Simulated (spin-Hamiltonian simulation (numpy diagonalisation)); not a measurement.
# Zeeman diagram of a nitrogen-centred radical

Levels of a spin Hamiltonian for a nitrogen-centred radical with the field along z. Spin S = 1/2; g = 2.0084, 2.0057 and 2.0022 along x, y and z; A⊥(¹⁴N) = 6.27 MHz and A∥(¹⁴N) = 84.4 MHz.

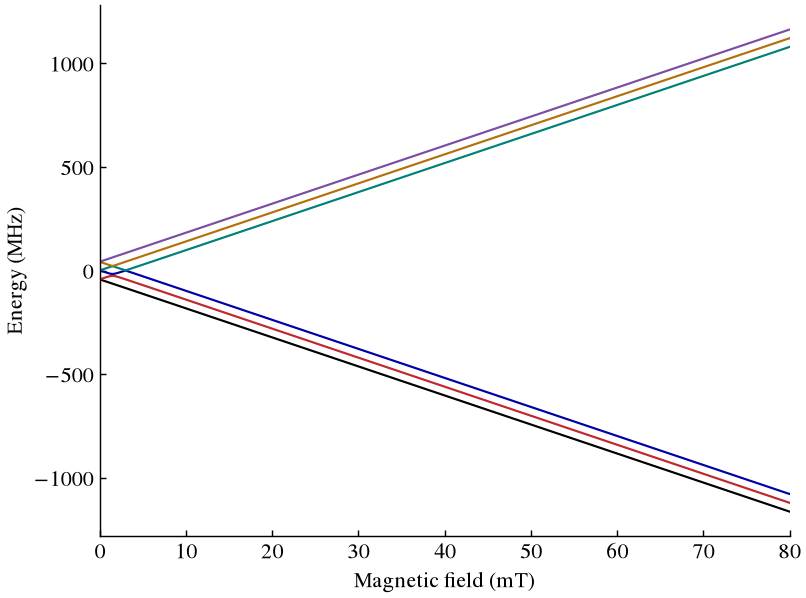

The diagram has 6 levels: 2S + 1 = 2 for the electron spin times 2I + 1 = 3 for the ¹⁴N nucleus. At zero field they fall into three groups between 0 and 84.9 MHz above the lowest. The splitting comes from the hyperfine coupling alone. Towards strong fields the slopes approach ±g μ_B/2h = ±14.0 GHz/T. Within each bundle neighbouring levels end up about |A|/2 = 42.2 MHz apart, with A the hyperfine coupling along z.

Values given without a source come from calculations.
